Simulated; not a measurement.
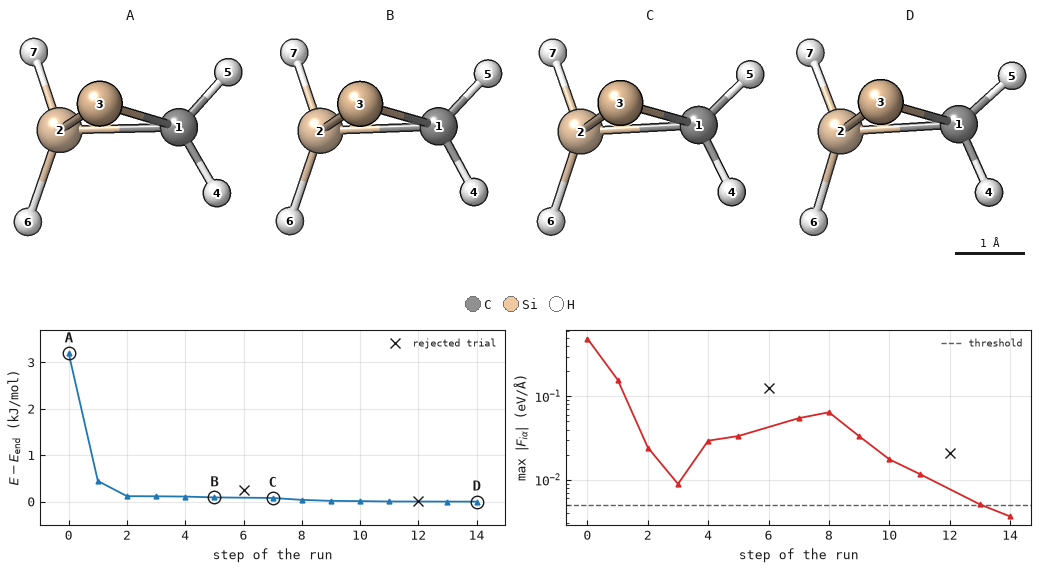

Frames of a relaxation of CH4Si2, marked on the history of the run. A ball-and-stick model, seen at a tilt.

These are results of an electronic-structure code, RKS PBE0-D4/def2-TZVP, not measurements.

Input
```yaml
crystal:
  periodic: [false, false, false]
  atoms:
    - {symbol: C, position_ang: [-0.266581, 0.466163, -0.686928]}
    - {symbol: Si, position_ang: [0.256716, 0.896194, 1.074097]}
    - {symbol: Si, position_ang: [1.360947, -0.579626, -0.412390]}
    - {symbol: H, position_ang: [-1.180320, -0.153419, -0.814935]}
    - {symbol: H, position_ang: [-0.234054, 1.215615, -1.504800]}
    - {symbol: H, position_ang: [-0.660185, 0.409411, 2.157909]}
    - {symbol: H, position_ang: [0.770267, 2.288901, 1.295726]}
basis:
  gaussian: {orbitals: def2-TZVP}
hamiltonian: {xc: pbe0, dispersion: d4}
relax: {f_tol: 0.005, max_steps: 200}
```

Launched with:
```bash
dft run in.yaml --threads 2 --pin off --events-out ev --progress --plain --max-ram 4352MiB
```

What happens along the run?

Answer. After 12 accepted moves (14 points after the start) the energy has fallen by 3.19 kJ/mol. Largest force component: 0.49 eV/Å at the start, 0.0036 eV/Å at the end. The line search rejected the trial steps at points 6, 12 of the run, counted from 0. The atom that moves furthest after the best rigid fit is H4 (0.12 Å). Largest moves by element: H 0.12 Å, C 0.05 Å, Si 0.05 Å. Among the contacts that change: Si2–Si3 2.368 → 2.332 Å, C1–Si3 1.954 → 1.923 Å, C1–Si2 1.887 → 1.864 Å, C1–H5 1.110 → 1.088 Å. Bond angles that change, for instance: Si2–C1–H4 117.6° → 111.3°, Si3–C1–H4 113.7° → 107.6°, Si2–C1–H5 121.7° → 127.0°. From step 0 to 5: H4 moves most (0.05 Å), energy −3.10 kJ/mol. From step 5 to 7: H atoms move most (0.04 Å), energy −0.01 kJ/mol. From step 7 to 14: H6 moves most (0.04 Å), energy −0.08 kJ/mol.

| step | E − E(0), kJ/mol | largest force component, eV/Å | note |
| --- | --- | --- | --- |
| 0 | 0.00 | 0.4914 |  |
| 1 | -2.75 | 0.1583 |  |
| 2 | -3.07 | 0.0243 |  |
| 3 | -3.08 | 0.0089 |  |
| 4 | -3.08 | 0.0294 |  |
| 5 | -3.10 | 0.0334 |  |
| 6 | -2.94 | 0.1263 | rejected |
| 7 | -3.11 | 0.0547 |  |
| 8 | -3.15 | 0.0643 |  |
| 9 | -3.18 | 0.0332 |  |
| 10 | -3.18 | 0.0176 |  |
| 11 | -3.19 | 0.0117 |  |
| 12 | -3.19 | 0.0209 | rejected |
| 13 | -3.19 | 0.0051 |  |
| 14 | -3.19 | 0.0036 |  |

The PBE0-D4/def2-TZVP run behind this (7 atoms in its input) took 26 s on 2 threads of Arm Neoverse V2. The host was shared, and the program was a development build.
